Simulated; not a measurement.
System: a (001) slab cut from Lu (P6_3/mmc), 5 atoms in the cell. Starting structure of the relaxation:

```yaml
crystal:
  lattice:
    - [3.50669, 0.00000, 0.00000]
    - [-1.75334, 3.03688, 0.00000]
    - [0.00000, 0.00000, 27.92325]
  atoms:
    - { symbol: Lu, position: [0.33333, 0.66667, 0.30441] }
    - { symbol: Lu, position: [0.66667, 0.33333, 0.40220] }
    - { symbol: Lu, position: [0.33333, 0.66667, 0.50000] }
    - { symbol: Lu, position: [0.66667, 0.33333, 0.59780] }
    - { symbol: Lu, position: [0.33333, 0.66667, 0.69559] }
```

DFT PBE, scalar-relativistic, plane waves, PAW, no spin polarisation, 9×9×1 k mesh, 420 eV cutoff.

What does the potential across the slab give for the work function?

The work function is 3.33 eV on the top face and 3.37 eV on the bottom face. The two vacuum levels nearly agree, so the slab has next to no dipole along its normal. The outermost atoms are 10.9 Å apart, which leaves 17.0 Å of vacuum in a cell 27.9 Å high.

Spin-orbit coupling is left out, which matters for Lu.

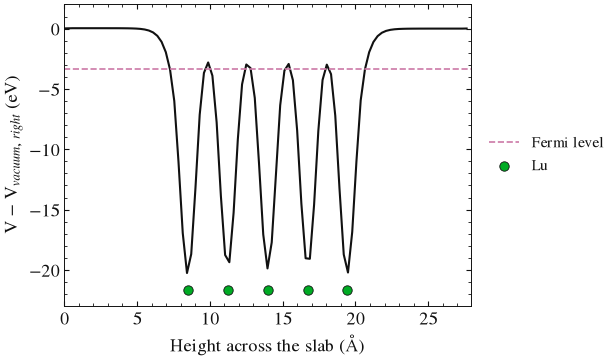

Plane-averaged electrostatic potential energy of an electron across the slab; circles at the bottom mark the heights of the atoms (positions after relaxation).

Run time: the PBE relaxation behind this (5 atoms in its input) took 33 s of wall time on 4 threads of Arm Neoverse V2, with a peak memory of 0.84 GiB. The command was `dft run input.yaml --threads 4 --pin off --max-ram 10240MiB --backend cpu --events-out ev --progress --plain --runs-dir out`. The host was shared, so the time is rough. The program was a development build.
